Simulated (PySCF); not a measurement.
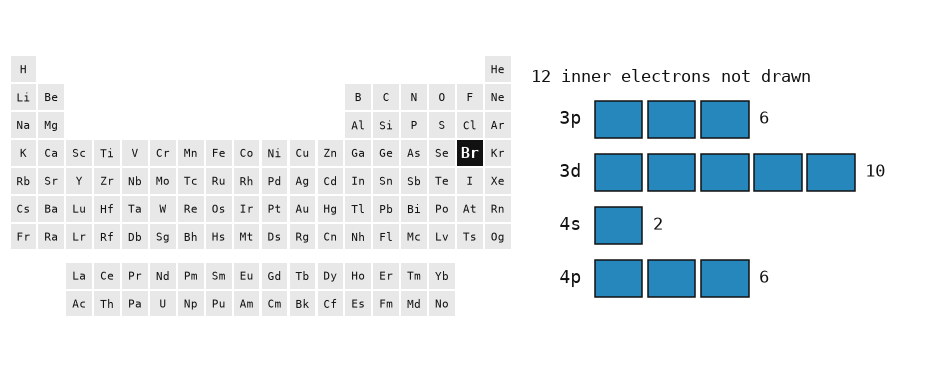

Left, the place of bromine in the periodic table; right, the outer shells of the nominal configuration: a box for each of the 2l + 1 orbitals, shaded by the share of the shell that is filled, with the electron count at the right.

# Br⁻: atomic calculation

- system: Br⁻, configuration 1s2 2s2 2p6 3s2 3p6 3d10 4s2 4p6, multiplicity 1.
- method: unrestricted PBE, ANO-RCC-VTZP, spin-free X2C-1e, Gaussian nucleus (PySCF)

Input:
```python
from pyscf import gto, scf, dft, mp, cc
import basis_set_exchange as bse
mol = gto.M(atom="Br 0 0 0", charge=-1, spin=0, symmetry="D2h",
            basis=gto.basis.parse(bse.get_basis("ANO-RCC-VTZP", elements=["Br"], fmt="nwchem", header=False)),
            nucmod="G")
mf = dft.UKS(mol, xc="PBE").sfx2c1e()
mf.irrep_nelec = {'Ag': (6, 6), 'B1g': (1, 1), 'B2g': (1, 1), 'B3g': (1, 1), 'B1u': (3, 3), 'B2u': (3, 3), 'B3u': (3, 3)}
mf.kernel()
```

The script is an equivalent of what the driver set up; the driver started from orbitals of its own, so the log can be shorter than this script's would be, and it computed the properties (radii, ⟨L²⟩, response) afterwards. It held the occupations shell by shell, which the script's counts by irreducible representation don't always enforce.

Hardware: 1 CPU thread, shared host.

Launched within a batch (the task file carries these settings):
```bash
OMP_NUM_THREADS=1 python <driver script> TASK.json OUT
```

Log (extracts):
```
damping factor = 0
level_shift factor = 0
DIIS = <class 'pyscf.scf.diis.CDIIS'>
diis_start_cycle = 1
diis_space = 10
diis_damp = 0
SCF conv_tol = 1e-09
SCF conv_tol_grad = None
number electrons alpha = 18  beta = 18
XC functionals = PBE
    J. P. Perdew, K. Burke, and M. Ernzerhof.,  Phys. Rev. Lett. 77, 3865 (1996)
    J. P. Perdew, K. Burke, and M. Ernzerhof.,  Phys. Rev. Lett. 78, 1396 (1997)
    J. P. Perdew, K. Burke, and M. Ernzerhof.,  Phys. Rev. Lett. 77, 3865 (1996)
    J. P. Perdew, K. Burke, and M. Ernzerhof.,  Phys. Rev. Lett. 78, 1396 (1997)
cycle= 1 E= -2605.99475754147  delta_E= -0.0103  |g|= 0.09  |ddm|= 0.114
cycle= 2 E= -2605.99517990825  delta_E= -0.000422  |g|= 0.0619  |ddm|= 0.0392
cycle= 3 E= -2605.99583121829  delta_E= -0.000651  |g|= 0.0133  |ddm|= 0.038
cycle= 4 E= -2605.99594205981  delta_E= -0.000111  |g|= 0.00059  |ddm|= 0.0162
cycle= 5 E= -2605.99594235381  delta_E= -2.94e-07  |g|= 9.48e-07  |ddm|= 0.00085
cycle= 6 E= -2605.99594235381  delta_E= 1.36e-12  |g|= 1.44e-08  |ddm|= 6.58e-07
converged SCF energy = -2605.99594235381  <S^2> = -7.1054274e-15  2S+1 = 1
```

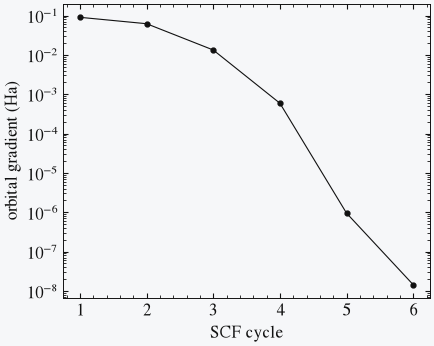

Convergence: orbital gradient against the SCF cycle. The residual falls at every step. It goes from 0.090 to 1.4×10⁻⁸ in 6 steps.

Summary:

- outcome: converged; a filled orbital lies above zero
- total energy: −2605.9959 hartree
- SCF iterations: 6
- CPU time: 0.51 s (integrals apart)

Remarks:

The highest filled orbital (4p, 0.251 eV) lies above zero. That is common for anions, where the functional's self-interaction leaves the outer electrons unbound; only the finite basis holds them, so such levels depend on it.
